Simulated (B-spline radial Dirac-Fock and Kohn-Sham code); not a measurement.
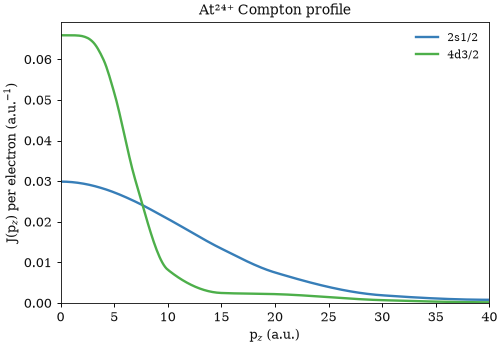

Compton profiles of the subshells 2s1/2 and 4d3/2, per electron. It refers to At²⁴⁺, configuration [Kr] 4d10 4f14 5s1. The calculation used the impulse approximation on Dirac–Fock orbitals (average of configuration) (a B-spline radial atomic code).

> Which of them has the largest mean momentum?

2s1/2, ⟨p⟩ = 34.3 a.u.

> Which of the subshells shown has the highest J(0), and what does that say?

4d3/2, J(0) = 0.0659 a.u.⁻¹. J(0) is half the mean of 1/p, so of those shown it has the most weight at low momentum.
